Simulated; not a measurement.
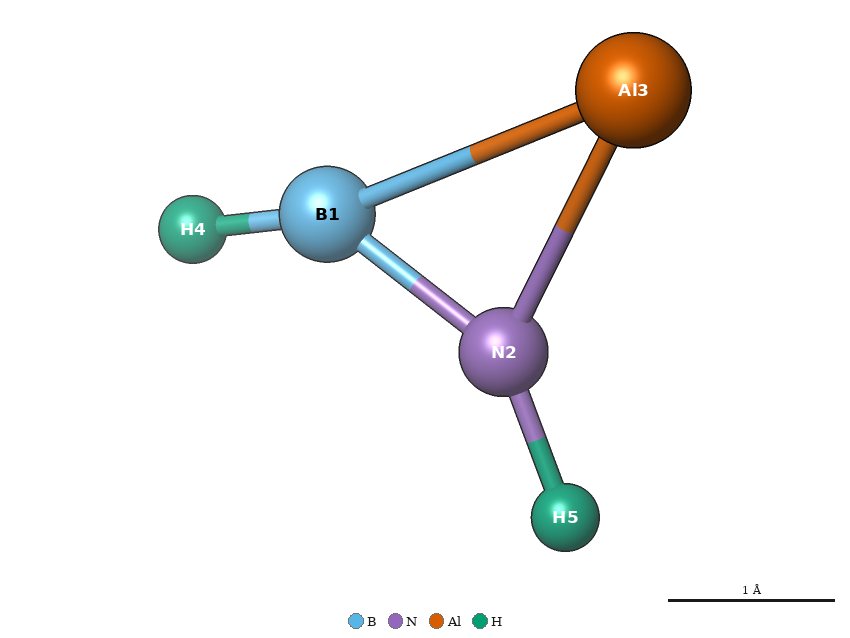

Simulated data, not a measurement (program: the program).

Orthographic view. Depth is shown by fading: the farther an atom, the more it takes the colour of the background. The species is neutral and a spin doublet. Geometry: atoms displaced at random (about 0.12 Å) from a stationary point of PBE0-D4.

Give the geometry as a Z-matrix, atoms in numerical order, with these reference atoms: 2 to 1; 3 to 2, 1; 4 to 1, 2, 3; 5 to 2, 1, 4.

```
B  
N    1   1.396
Al   2   1.959   1    85.9
H    1   0.943   2   136.2   3   179.1
H    2   1.072   1   143.8   4    -0.5
```

The PBE-D4/def2-TZVPP run behind this (5 atoms in its input) took 2.5 s on 2 threads of Arm Neoverse V1. The host was shared with other jobs. The program was a development build.
